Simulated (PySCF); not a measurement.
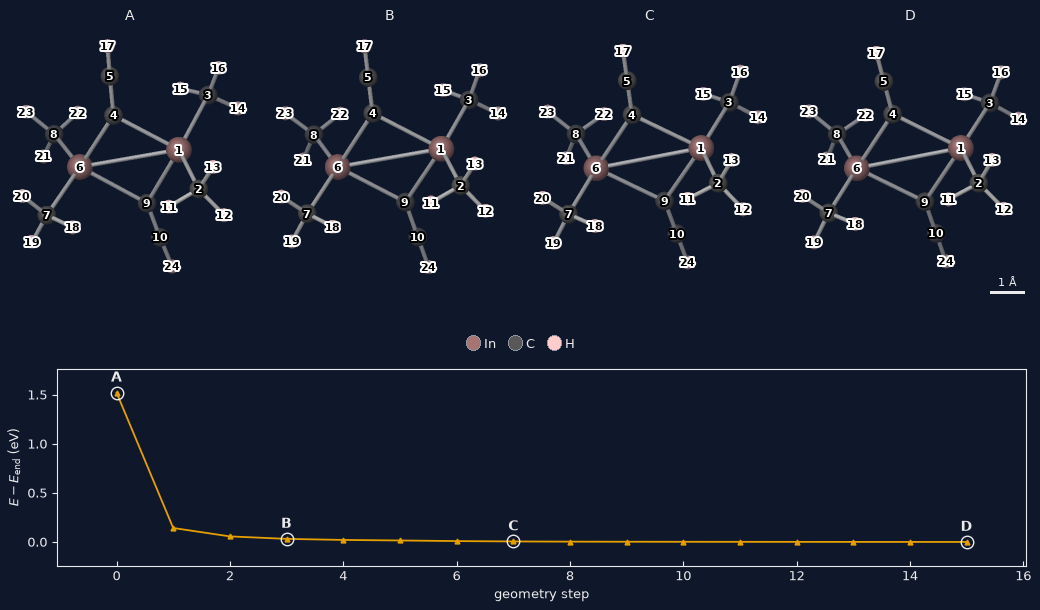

Frames of a relaxation of C₈H₁₄In₂, marked on the history of the run. Style: ball-and-stick. Shown from a free direction.

The start comes from GFN2-xTB. Its atoms were then displaced at random by about 0.03 Å.

Level of theory: PBE0-D3(BJ)/def2-SVP geometry optimisation, gas phase (PySCF 2.14.0, density-fitted response routines). 

What happens along the run?

The largest moves after the best rigid fit, 0.49 Å, are those of H17 and H24. By element the largest moves are H 0.49 Å, C 0.33 Å, In 0.10 Å. Some distances before and after: In1–C3 2.325 → 2.152 Å, In1–In6 3.099 → 3.264 Å, C4–In6 2.197 → 2.325 Å, C8–H21 0.996 → 1.099 Å. Bond angles that change, for instance: C7–In6–C8 130.3° → 139.0°, In1–C4–C5 124.7° → 131.2°, H22–C8–H23 102.6° → 109.0°. Over 15 geometry steps the energy falls by 1.521 eV. From step 0 to 3: H24 moves most (0.17 Å), energy −1.490 eV. From step 3 to 7: H24 moves most (0.25 Å), energy −0.026 eV. From step 7 to 15: H17 moves most (0.22 Å), energy −0.005 eV.

```
step  E − E(0), eV
   0        0.0000
   1       -1.3790
   2       -1.4646
   3       -1.4899
   4       -1.5007
   5       -1.5062
   6       -1.5125
   7       -1.5160
   8       -1.5181
   9       -1.5191
  10       -1.5196
  11       -1.5201
  12       -1.5205
  13       -1.5208
  14       -1.5210
  15       -1.5212
```

The PBE0-D3(BJ)/def2-SVP geometry optimisation behind this (24 atoms in its input) took 3.6 min of wall time on 2 threads of AMD EPYC 9R45, with a peak memory of 1.7 GiB. The host was shared, so the time is rough.
